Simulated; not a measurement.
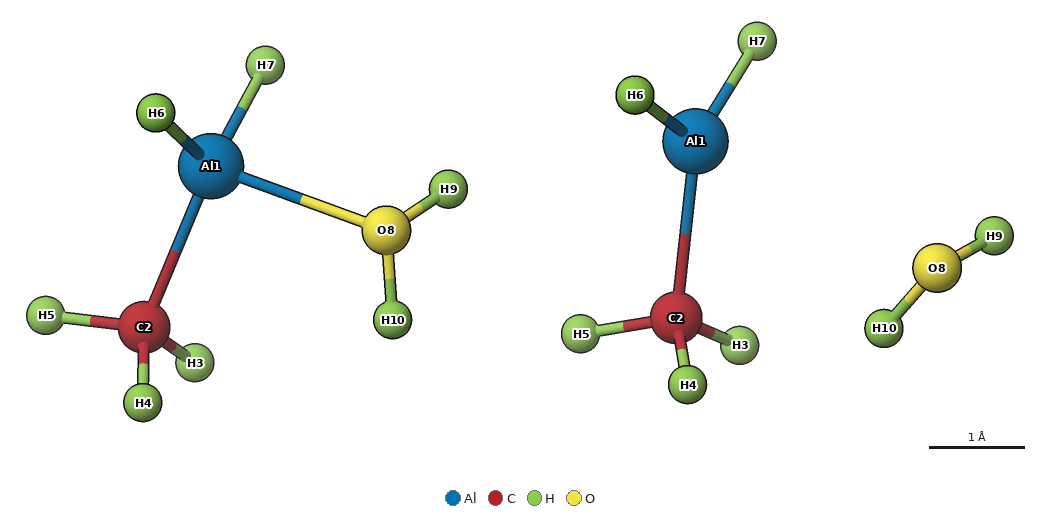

Two geometries of CH$_{7}$AlO, drawn at one scale. One is the start of a relaxation, the other its converged end. Style: ball-and-stick. Shown at a tilt.

All numbers below come from an electronic-structure code, RKS PBE0-D4/6-31G*. Set-up: no spin polarisation; force threshold 0.03 eV/Å; at most 50 steps.

Which of the two is the end point?

Answer. The left one is the relaxed one. The run was meant to prepare an end point of a later path (reaction) calculation, from a guessed geometry; whether the relaxed structure still is that end point isn't judged here. The atom that moves furthest after the best rigid fit is H9 (0.57 Å). By element the largest moves are H 0.57 Å, O 0.52 Å, Al 0.46 Å, C 0.18 Å. Some distances before and after: Al1–O8 2.962 → 2.056 Å, O8–H10 0.985 → 0.969 Å, Al1–H7 1.601 → 1.615 Å, Al1–C2 1.971 → 1.980 Å. New bonds form, among them: Al1–O8 (2.96 → 2.06 Å). Among the angles between lasting bonds that change: H9–O8–H10 104.3° → 106.7°, H6–Al1–H7 119.9° → 117.5°. After 8 geometry steps the energy has fallen by 61.4 kJ/mol. The largest force component goes from 0.89 to 0.0083 eV/Å. The run took 20 s on 1 thread of Intel(R) Xeon(R) Platinum 8375C CPU @ 2.90GHz (Ice Lake) (shared host), peak memory 0.15 GiB.
